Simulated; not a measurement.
Molecular dynamics of BN2H7 (part 1 of 4)

- system: BN2H7
- method: RKS PBE-D4/def2-SVP

It belongs to a series of runs on one base structure; here: dynamics from the highest image of the converged band. Figures and captions count atoms from 1; the log counts them from 0 in places.

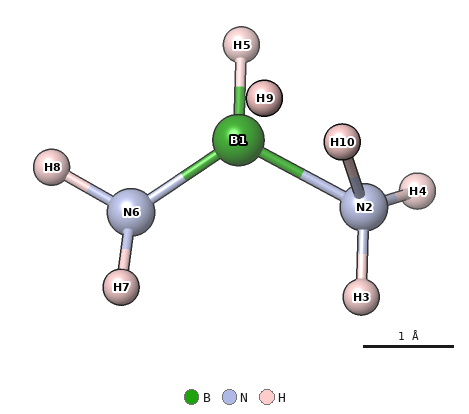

*The structure as given in the input (ball-and-stick view, seen on its broad side; atoms are numbered from 1 in the order of the input).*

Bond lengths as drawn: B–H 1.22 Å, B–N 1.45 to 1.59 Å and H–N 1.02 to 1.31 Å.

The input
```yaml
crystal:
  periodic: [false, false, false]
  atoms:
    - { symbol: B, position_ang: [-0.166945, 0.35924, 0.166051] }
    - { symbol: "N", position_ang: [-0.093717, 0.162291, 1.743814] }
    - { symbol: H, position_ang: [-0.941571, -0.217501, 2.178147] }
    - { symbol: H, position_ang: [0.743708, -0.288445, 2.126158] }
    - { symbol: H, position_ang: [0.946801, 0.45742, -0.327672] }
    - { symbol: "N", position_ang: [-1.155411, -0.41822, -0.562111] }
    - { symbol: H, position_ang: [-2.126689, -0.424259, -0.241193] }
    - { symbol: H, position_ang: [-1.131688, -0.349796, -1.581615] }
    - { symbol: H, position_ang: [-0.499301, 1.789485, 0.339432] }
    - { symbol: H, position_ang: [-0.279987, 1.383585, 1.29939] }
basis:
  gaussian: { orbitals: def2-SVP }
hamiltonian:
  xc: pbe
  dispersion: d4
md:
  timestep: 0.5
  n_steps: 200
  ensemble: nve
  temperature: 100.0
  initial_velocities: maxwell_boltzmann
  seed: 11942
```

Launched with:
```bash
dft run input.yaml --threads 1 --pin off --max-ram 2048MiB --backend cpu --events-out ev --progress --plain --runs-dir out
```

Log
```
Engine: dft, aarch64-unknown-linux-gnu
Functional definition: PBE
  parameter kappa = 0.804
  parameter beta = 0.06672455060314922
  exchange = pbe_x(kappa = kappa, mu = beta*pi^2/3)
  correlation = pbe_c(beta = beta)
904 factors; their error is unknown
mean field evaluation 1: about -3750.2170 eV, gradient 7.5e1 eV
mean field evaluation 2: about -3715.1885 eV, gradient 1.4e2 eV
mean field evaluation 4: about -3761.8568 eV, gradient 1.1e1 eV
mean field evaluation 8: about -3762.1061 eV, gradient 1.5e-1 eV
mean field evaluation 16: about -3762.0678 eV, gradient 9.0e-5 eV
mean field -3762.06782757 eV, -138.2534426419 hartree, gradient 1.8e-5 eV, S^2 0.000000; 0 other end points of the search recorded, 0 dependent functions left out
the calculation of the forces begins
reference -3762.06786271 eV, -138.2534439336 hartree; 13, 13 occupied and 64, 64 virtual orbitals, 904 factors
md step     0: t =     0.00 fs  T =   100.0 K  F+E_penalty+E_count = -3762.19733062 eV  E_kin = 0.103408 eV  conserved = -3762.09392262 eV  (26 SCF iters)
these checks for a lower state are left out or cut short: starts, cluster_reference, orbital_swaps, neighbouring_geometries, increment
904 factors; their error is unknown
mean field -3762.06602140 eV, -138.2533762664 hartree, gradient 1.8e-5 eV, S^2 0.000000; 0 other end points of the search recorded, 0 dependent functions left out
the calculation of the forces begins
reference -3762.06605656 eV, -138.2533775586 hartree; 13, 13 occupied and 64, 64 virtual orbitals, 904 factors
md step     1: t =     0.50 fs  T =    98.3 K  F+E_penalty+E_count = -3762.19552351 eV  E_kin = 0.101626 eV  conserved = -3762.09389790 eV  (31 SCF iters)
[... from here on the SCF iterations and repeated set-up lines of each step are left out, up to the last step ...]
md step     2: t =     1.00 fs  T =    93.4 K  F+E_penalty+E_count = -3762.19046178 eV  E_kin = 0.096635 eV  conserved = -3762.09382704 eV  (31 SCF iters)
md step     3: t =     1.50 fs  T =    86.6 K  F+E_penalty+E_count = -3762.18326486 eV  E_kin = 0.089532 eV  conserved = -3762.09373327 eV  (30 SCF iters)
md step     4: t =     2.00 fs  T =    79.1 K  F+E_penalty+E_count = -3762.17541128 eV  E_kin = 0.081766 eV  conserved = -3762.09364552 eV  (30 SCF iters)
md step     5: t =     2.50 fs  T =    72.2 K  F+E_penalty+E_count = -3762.16828515 eV  E_kin = 0.074697 eV  conserved = -3762.09358838 eV  (30 SCF iters)
md step     6: t =     3.00 fs  T =    66.9 K  F+E_penalty+E_count = -3762.16278917 eV  E_kin = 0.069215 eV  conserved = -3762.09357444 eV  (29 SCF iters)
md step     7: t =     3.50 fs  T =    63.4 K  F+E_penalty+E_count = -3762.15914758 eV  E_kin = 0.065547 eV  conserved = -3762.09360065 eV  (30 SCF iters)
md step     8: t =     4.00 fs  T =    61.2 K  F+E_penalty+E_count = -3762.15695441 eV  E_kin = 0.063304 eV  conserved = -3762.09365005 eV  (30 SCF iters)
md step     9: t =     4.50 fs  T =    59.7 K  F+E_penalty+E_count = -3762.15544088 eV  E_kin = 0.061743 eV  conserved = -3762.09369786 eV  (30 SCF iters)
md step    10: t =     5.00 fs  T =    58.2 K  F+E_penalty+E_count = -3762.15386366 eV  E_kin = 0.060143 eV  conserved = -3762.09372057 eV  (30 SCF iters)
md step    11: t =     5.50 fs  T =    56.2 K  F+E_penalty+E_count = -3762.15187159 eV  E_kin = 0.058167 eV  conserved = -3762.09370503 eV  (30 SCF iters)
md step    12: t =     6.00 fs  T =    54.2 K  F+E_penalty+E_count = -3762.14970794 eV  E_kin = 0.056054 eV  conserved = -3762.09365437 eV  (29 SCF iters)
md step    13: t =     6.50 fs  T =    52.8 K  F+E_penalty+E_count = -3762.14815841 eV  E_kin = 0.054571 eV  conserved = -3762.09358773 eV  (29 SCF iters)
md step    14: t =     7.00 fs  T =    52.9 K  F+E_penalty+E_count = -3762.14825518 eV  E_kin = 0.054723 eV  conserved = -3762.09353175 eV  (29 SCF iters)
md step    15: t =     7.50 fs  T =    55.5 K  F+E_penalty+E_count = -3762.15086561 eV  E_kin = 0.057357 eV  conserved = -3762.09350813 eV  (30 SCF iters)
md step    16: t =     8.00 fs  T =    60.8 K  F+E_penalty+E_count = -3762.15636111 eV  E_kin = 0.062839 eV  conserved = -3762.09352239 eV  (30 SCF iters)
md step    17: t =     8.50 fs  T =    68.6 K  F+E_penalty+E_count = -3762.16453350 eV  E_kin = 0.070972 eV  conserved = -3762.09356102 eV  (28 SCF iters)
md step    18: t =     9.00 fs  T =    78.5 K  F+E_penalty+E_count = -3762.17479921 eV  E_kin = 0.081200 eV  conserved = -3762.09359962 eV  (29 SCF iters)
md step    19: t =     9.50 fs  T =    89.9 K  F+E_penalty+E_count = -3762.18657770 eV  E_kin = 0.092963 eV  conserved = -3762.09361493 eV  (30 SCF iters)
md step    20: t =    10.00 fs  T =   102.6 K  F+E_penalty+E_count = -3762.19965102 eV  E_kin = 0.106055 eV  conserved = -3762.09359627 eV  (29 SCF iters)
md step    21: t =    10.50 fs  T =   116.8 K  F+E_penalty+E_count = -3762.21433397 eV  E_kin = 0.120785 eV  conserved = -3762.09354912 eV  (29 SCF iters)
md step    22: t =    11.00 fs  T =   133.4 K  F+E_penalty+E_count = -3762.23139448 eV  E_kin = 0.137903 eV  conserved = -3762.09349118 eV  (30 SCF iters)
md step    23: t =    11.50 fs  T =   153.1 K  F+E_penalty+E_count = -3762.25178374 eV  E_kin = 0.158340 eV  conserved = -3762.09344330 eV  (29 SCF iters)
md step    24: t =    12.00 fs  T =   176.9 K  F+E_penalty+E_count = -3762.27631289 eV  E_kin = 0.182893 eV  conserved = -3762.09341998 eV  (29 SCF iters)
md step    25: t =    12.50 fs  T =   205.0 K  F+E_penalty+E_count = -3762.30541812 eV  E_kin = 0.211989 eV  conserved = -3762.09342886 eV  (29 SCF iters, 3 dispersion substeps)
md step    26: t =    13.00 fs  T =   237.6 K  F+E_penalty+E_count = -3762.33910762 eV  E_kin = 0.245647 eV  conserved = -3762.09346097 eV  (29 SCF iters, 3 dispersion substeps)
md step    27: t =    13.50 fs  T =   274.2 K  F+E_penalty+E_count = -3762.37707560 eV  E_kin = 0.283576 eV  conserved = -3762.09349957 eV  (29 SCF iters, 3 dispersion substeps)
md step    28: t =    14.00 fs  T =   314.7 K  F+E_penalty+E_count = -3762.41894064 eV  E_kin = 0.325415 eV  conserved = -3762.09352582 eV  (27 SCF iters, 3 dispersion substeps)
md step    29: t =    14.50 fs  T =   358.8 K  F+E_penalty+E_count = -3762.46451402 eV  E_kin = 0.370988 eV  conserved = -3762.09352644 eV  (28 SCF iters, 3 dispersion substeps)
md step    30: t =    15.00 fs  T =   406.6 K  F+E_penalty+E_count = -3762.51399934 eV  E_kin = 0.420500 eV  conserved = -3762.09349966 eV  (28 SCF iters, 3 dispersion substeps)
md step    31: t =    15.50 fs  T =   458.9 K  F+E_penalty+E_count = -3762.56802659 eV  E_kin = 0.474569 eV  conserved = -3762.09345782 eV  (29 SCF iters, 3 dispersion substeps)
md step    32: t =    16.00 fs  T =   516.4 K  F+E_penalty+E_count = -3762.62746892 eV  E_kin = 0.534044 eV  conserved = -3762.09342516 eV  (28 SCF iters, 3 dispersion substeps)
md step    33: t =    16.50 fs  T =   579.9 K  F+E_penalty+E_count = -3762.69307142 eV  E_kin = 0.599642 eV  conserved = -3762.09342963 eV  (28 SCF iters, 3 dispersion substeps)
md step    34: t =    17.00 fs  T =   649.4 K  F+E_penalty+E_count = -3762.76501345 eV  E_kin = 0.671522 eV  conserved = -3762.09349156 eV  (27 SCF iters, 3 dispersion substeps)
md step    35: t =    17.50 fs  T =   724.3 K  F+E_penalty+E_count = -3762.84257843 eV  E_kin = 0.748964 eV  conserved = -3762.09361473 eV  (29 SCF iters, 3 dispersion substeps)
md step    36: t =    18.00 fs  T =   802.9 K  F+E_penalty+E_count = -3762.92407695 eV  E_kin = 0.830293 eV  conserved = -3762.09378390 eV  (29 SCF iters, 3 dispersion substeps)
md step    37: t =    18.50 fs  T =   883.0 K  F+E_penalty+E_count = -3763.00707371 eV  E_kin = 0.913105 eV  conserved = -3762.09396887 eV  (26 SCF iters, 3 dispersion substeps)
md step    38: t =    19.00 fs  T =   961.9 K  F+E_penalty+E_count = -3763.08885603 eV  E_kin = 0.994722 eV  conserved = -3762.09413409 eV  (28 SCF iters, 3 dispersion substeps)
md step    39: t =    19.50 fs  T =  1037.4 K  F+E_penalty+E_count = -3763.16699278 eV  E_kin = 1.072742 eV  conserved = -3762.09425037 eV  (29 SCF iters, 3 dispersion substeps)
md step    40: t =    20.00 fs  T =  1107.7 K  F+E_penalty+E_count = -3763.23979321 eV  E_kin = 1.145488 eV  conserved = -3762.09430551 eV  (29 SCF iters, 3 dispersion substeps)
md step    41: t =    20.50 fs  T =  1172.2 K  F+E_penalty+E_count = -3763.30649865 eV  E_kin = 1.212190 eV  conserved = -3762.09430893 eV  (28 SCF iters, 3 dispersion substeps)
md step    42: t =    21.00 fs  T =  1230.9 K  F+E_penalty+E_count = -3763.36713871 eV  E_kin = 1.272852 eV  conserved = -3762.09428714 eV  (28 SCF iters, 3 dispersion substeps)
md step    43: t =    21.50 fs  T =  1284.1 K  F+E_penalty+E_count = -3763.42212441 eV  E_kin = 1.327853 eV  conserved = -3762.09427114 eV  (28 SCF iters, 3 dispersion substeps)
md step    44: t =    22.00 fs  T =  1332.1 K  F+E_penalty+E_count = -3763.47176574 eV  E_kin = 1.377482 eV  conserved = -3762.09428334 eV  (28 SCF iters, 3 dispersion substeps)
md step    45: t =    22.50 fs  T =  1374.7 K  F+E_penalty+E_count = -3763.51592245 eV  E_kin = 1.421594 eV  conserved = -3762.09432802 eV  (28 SCF iters, 3 dispersion substeps)
md step    46: t =    23.00 fs  T =  1411.4 K  F+E_penalty+E_count = -3763.55393419 eV  E_kin = 1.459544 eV  conserved = -3762.09438970 eV  (28 SCF iters, 3 dispersion substeps)
md step    47: t =    23.50 fs  T =  1441.3 K  F+E_penalty+E_count = -3763.58486006 eV  E_kin = 1.490422 eV  conserved = -3762.09443856 eV  (27 SCF iters, 3 dispersion substeps)
md step    48: t =    24.00 fs  T =  1463.6 K  F+E_penalty+E_count = -3763.60794132 eV  E_kin = 1.513499 eV  conserved = -3762.09444228 eV  (28 SCF iters, 3 dispersion substeps)
md step    49: t =    24.50 fs  T =  1478.3 K  F+E_penalty+E_count = -3763.62310227 eV  E_kin = 1.528721 eV  conserved = -3762.09438102 eV  (27 SCF iters, 3 dispersion substeps)
md step    50: t =    25.00 fs  T =  1486.3 K  F+E_penalty+E_count = -3763.63125452 eV  E_kin = 1.536995 eV  conserved = -3762.09425997 eV  (28 SCF iters, 3 dispersion substeps)
md step    51: t =    25.50 fs  T =  1489.3 K  F+E_penalty+E_count = -3763.63421113 eV  E_kin = 1.540100 eV  conserved = -3762.09411158 eV  (28 SCF iters, 3 dispersion substeps)
md step    52: t =    26.00 fs  T =  1489.4 K  F+E_penalty+E_count = -3763.63419095 eV  E_kin = 1.540210 eV  conserved = -3762.09398056 eV  (28 SCF iters, 3 dispersion substeps)
md step    53: t =    26.50 fs  T =  1488.5 K  F+E_penalty+E_count = -3763.63313988 eV  E_kin = 1.539239 eV  conserved = -3762.09390052 eV  (28 SCF iters, 3 dispersion substeps)
md step    54: t =    27.00 fs  T =  1487.7 K  F+E_penalty+E_count = -3763.63222951 eV  E_kin = 1.538355 eV  conserved = -3762.09387466 eV  (28 SCF iters, 3 dispersion substeps)
md step    55: t =    27.50 fs  T =  1487.3 K  F+E_penalty+E_count = -3763.63181411 eV  E_kin = 1.537938 eV  conserved = -3762.09387573 eV  (28 SCF iters, 3 dispersion substeps)
md step    56: t =    28.00 fs  T =  1487.3 K  F+E_penalty+E_count = -3763.63183825 eV  E_kin = 1.537970 eV  conserved = -3762.09386798 eV  (27 SCF iters, 3 dispersion substeps)
md step    57: t =    28.50 fs  T =  1487.8 K  F+E_penalty+E_count = -3763.63237741 eV  E_kin = 1.538545 eV  conserved = -3762.09383252 eV  (28 SCF iters, 3 dispersion substeps)
md step    58: t =    29.00 fs  T =  1489.4 K  F+E_penalty+E_count = -3763.63394115 eV  E_kin = 1.540166 eV  conserved = -3762.09377508 eV  (29 SCF iters, 3 dispersion substeps)
md step    59: t =    29.50 fs  T =  1492.8 K  F+E_penalty+E_count = -3763.63739175 eV  E_kin = 1.543672 eV  conserved = -3762.09371940 eV  (29 SCF iters, 3 dispersion substeps)
md step    60: t =    30.00 fs  T =  1498.8 K  F+E_penalty+E_count = -3763.64356368 eV  E_kin = 1.549868 eV  conserved = -3762.09369601 eV  (28 SCF iters, 3 dispersion substeps)
md step    61: t =    30.50 fs  T =  1507.7 K  F+E_penalty+E_count = -3763.65277787 eV  E_kin = 1.559049 eV  conserved = -3762.09372896 eV  (28 SCF iters, 3 dispersion substeps)
md step    62: t =    31.00 fs  T =  1518.9 K  F+E_penalty+E_count = -3763.66448176 eV  E_kin = 1.570662 eV  conserved = -3762.09382024 eV  (28 SCF iters, 3 dispersion substeps)
md step    63: t =    31.50 fs  T =  1531.1 K  F+E_penalty+E_count = -3763.67722401 eV  E_kin = 1.583278 eV  conserved = -3762.09394637 eV  (29 SCF iters, 3 dispersion substeps)
md step    64: t =    32.00 fs  T =  1542.4 K  F+E_penalty+E_count = -3763.68900872 eV  E_kin = 1.594940 eV  conserved = -3762.09406833 eV  (29 SCF iters, 3 dispersion substeps)
md step    65: t =    32.50 fs  T =  1550.9 K  F+E_penalty+E_count = -3763.69787389 eV  E_kin = 1.603722 eV  conserved = -3762.09415228 eV  (29 SCF iters, 3 dispersion substeps)
md step    66: t =    33.00 fs  T =  1555.2 K  F+E_penalty+E_count = -3763.70241372 eV  E_kin = 1.608231 eV  conserved = -3762.09418291 eV  (28 SCF iters, 3 dispersion substeps)
md step    67: t =    33.50 fs  T =  1554.9 K  F+E_penalty+E_count = -3763.70203893 eV  E_kin = 1.607876 eV  conserved = -3762.09416327 eV  (28 SCF iters, 3 dispersion substeps)
md step    68: t =    34.00 fs  T =  1550.0 K  F+E_penalty+E_count = -3763.69694606 eV  E_kin = 1.602838 eV  conserved = -3762.09410796 eV  (28 SCF iters, 3 dispersion substeps)
md step    69: t =    34.50 fs  T =  1541.3 K  F+E_penalty+E_count = -3763.68790560 eV  E_kin = 1.593874 eV  conserved = -3762.09403170 eV  (28 SCF iters, 3 dispersion substeps)
md step    70: t =    35.00 fs  T =  1529.9 K  F+E_penalty+E_count = -3763.67602743 eV  E_kin = 1.582080 eV  conserved = -3762.09394721 eV  (29 SCF iters, 3 dispersion substeps)
md step    71: t =    35.50 fs  T =  1517.0 K  F+E_penalty+E_count = -3763.66256136 eV  E_kin = 1.568695 eV  conserved = -3762.09386628 eV  (28 SCF iters, 3 dispersion substeps)
md step    72: t =    36.00 fs  T =  1503.7 K  F+E_penalty+E_count = -3763.64871626 eV  E_kin = 1.554915 eV  conserved = -3762.09380132 eV  (28 SCF iters, 3 dispersion substeps)
md step    73: t =    36.50 fs  T =  1490.9 K  F+E_penalty+E_count = -3763.63547048 eV  E_kin = 1.541707 eV  conserved = -3762.09376374 eV  (28 SCF iters, 3 dispersion substeps)
md step    74: t =    37.00 fs  T =  1479.2 K  F+E_penalty+E_count = -3763.62340066 eV  E_kin = 1.529643 eV  conserved = -3762.09375797 eV  (28 SCF iters, 3 dispersion substeps)
md step    75: t =    37.50 fs  T =  1468.8 K  F+E_penalty+E_count = -3763.61261275 eV  E_kin = 1.518835 eV  conserved = -3762.09377799 eV  (28 SCF iters, 3 dispersion substeps)
md step    76: t =    38.00 fs  T =  1459.3 K  F+E_penalty+E_count = -3763.60282597 eV  E_kin = 1.509016 eV  conserved = -3762.09380984 eV  (27 SCF iters, 3 dispersion substeps)
md step    77: t =    38.50 fs  T =  1450.3 K  F+E_penalty+E_count = -3763.59357520 eV  E_kin = 1.499737 eV  conserved = -3762.09383865 eV  (28 SCF iters, 3 dispersion substeps)
md step    78: t =    39.00 fs  T =  1441.5 K  F+E_penalty+E_count = -3763.58443973 eV  E_kin = 1.490587 eV  conserved = -3762.09385226 eV  (28 SCF iters, 3 dispersion substeps)
md step    79: t =    39.50 fs  T =  1432.6 K  F+E_penalty+E_count = -3763.57523233 eV  E_kin = 1.481389 eV  conserved = -3762.09384360 eV  (28 SCF iters, 3 dispersion substeps)
md step    80: t =    40.00 fs  T =  1423.8 K  F+E_penalty+E_count = -3763.56610389 eV  E_kin = 1.472290 eV  conserved = -3762.09381340 eV  (28 SCF iters, 3 dispersion substeps)
md step    81: t =    40.50 fs  T =  1415.5 K  F+E_penalty+E_count = -3763.55752322 eV  E_kin = 1.463751 eV  conserved = -3762.09377188 eV  (27 SCF iters, 3 dispersion substeps)
md step    82: t =    41.00 fs  T =  1408.4 K  F+E_penalty+E_count = -3763.55010777 eV  E_kin = 1.456370 eV  conserved = -3762.09373792 eV  (27 SCF iters, 3 dispersion substeps)
md step    83: t =    41.50 fs  T =  1402.8 K  F+E_penalty+E_count = -3763.54433020 eV  E_kin = 1.450599 eV  conserved = -3762.09373089 eV  (28 SCF iters, 3 dispersion substeps)
md step    84: t =    42.00 fs  T =  1398.8 K  F+E_penalty+E_count = -3763.54022853 eV  E_kin = 1.446470 eV  conserved = -3762.09375813 eV  (28 SCF iters, 3 dispersion substeps)
md step    85: t =    42.50 fs  T =  1395.9 K  F+E_penalty+E_count = -3763.53730693 eV  E_kin = 1.443499 eV  conserved = -3762.09380754 eV  (27 SCF iters, 3 dispersion substeps)
md step    86: t =    43.00 fs  T =  1393.4 K  F+E_penalty+E_count = -3763.53473604 eV  E_kin = 1.440884 eV  conserved = -3762.09385227 eV  (28 SCF iters, 3 dispersion substeps)
md step    87: t =    43.50 fs  T =  1390.5 K  F+E_penalty+E_count = -3763.53177517 eV  E_kin = 1.437909 eV  conserved = -3762.09386595 eV  (28 SCF iters, 3 dispersion substeps)
md step    88: t =    44.00 fs  T =  1387.1 K  F+E_penalty+E_count = -3763.52818164 eV  E_kin = 1.434343 eV  conserved = -3762.09383859 eV  (28 SCF iters, 3 dispersion substeps)
md step    89: t =    44.50 fs  T =  1383.4 K  F+E_penalty+E_count = -3763.52436308 eV  E_kin = 1.430580 eV  conserved = -3762.09378312 eV  (28 SCF iters, 3 dispersion substeps)
md step    90: t =    45.00 fs  T =  1380.4 K  F+E_penalty+E_count = -3763.52117589 eV  E_kin = 1.427447 eV  conserved = -3762.09372845 eV  (28 SCF iters, 3 dispersion substeps)
md step    91: t =    45.50 fs  T =  1378.8 K  F+E_penalty+E_count = -3763.51947734 eV  E_kin = 1.425774 eV  conserved = -3762.09370354 eV  (28 SCF iters, 3 dispersion substeps)
md step    92: t =    46.00 fs  T =  1379.0 K  F+E_penalty+E_count = -3763.51967677 eV  E_kin = 1.425956 eV  conserved = -3762.09372112 eV  (28 SCF iters, 3 dispersion substeps)
md step    93: t =    46.50 fs  T =  1380.7 K  F+E_penalty+E_count = -3763.52153696 eV  E_kin = 1.427767 eV  conserved = -3762.09376994 eV  (28 SCF iters, 3 dispersion substeps)
md step    94: t =    47.00 fs  T =  1383.4 K  F+E_penalty+E_count = -3763.52434704 eV  E_kin = 1.430528 eV  conserved = -3762.09381944 eV  (27 SCF iters, 3 dispersion substeps)
md step    95: t =    47.50 fs  T =  1386.3 K  F+E_penalty+E_count = -3763.52739592 eV  E_kin = 1.433561 eV  conserved = -3762.09383454 eV  (28 SCF iters, 3 dispersion substeps)
md step    96: t =    48.00 fs  T =  1389.4 K  F+E_penalty+E_count = -3763.53050704 eV  E_kin = 1.436711 eV  conserved = -3762.09379646 eV  (26 SCF iters, 3 dispersion substeps)
md step    97: t =    48.50 fs  T =  1393.1 K  F+E_penalty+E_count = -3763.53432120 eV  E_kin = 1.440606 eV  conserved = -3762.09371552 eV  (28 SCF iters, 3 dispersion substeps)
md step    98: t =    49.00 fs  T =  1398.8 K  F+E_penalty+E_count = -3763.54013606 eV  E_kin = 1.446509 eV  conserved = -3762.09362722 eV  (28 SCF iters, 3 dispersion substeps)
md step    99: t =    49.50 fs  T =  1407.8 K  F+E_penalty+E_count = -3763.54936150 eV  E_kin = 1.455788 eV  conserved = -3762.09357363 eV  (28 SCF iters, 3 dispersion substeps)
md step   100: t =    50.00 fs  T =  1420.9 K  F+E_penalty+E_count = -3763.56287517 eV  E_kin = 1.469295 eV  conserved = -3762.09358059 eV  (27 SCF iters, 3 dispersion substeps)
md step   101: t =    50.50 fs  T =  1438.0 K  F+E_penalty+E_count = -3763.58062068 eV  E_kin = 1.486974 eV  conserved = -3762.09364679 eV  (27 SCF iters, 3 dispersion substeps)
md step   102: t =    51.00 fs  T =  1458.2 K  F+E_penalty+E_count = -3763.60162185 eV  E_kin = 1.507873 eV  conserved = -3762.09374848 eV  (28 SCF iters, 3 dispersion substeps)
```

Cost: the PBE-D4/def2-SVP dynamics run behind this (10 atoms in its input) needed 5.4 min on one thread of Arm Neoverse V1, with a peak memory of 0.1 GiB. The host was shared with other jobs. The program was a development build.
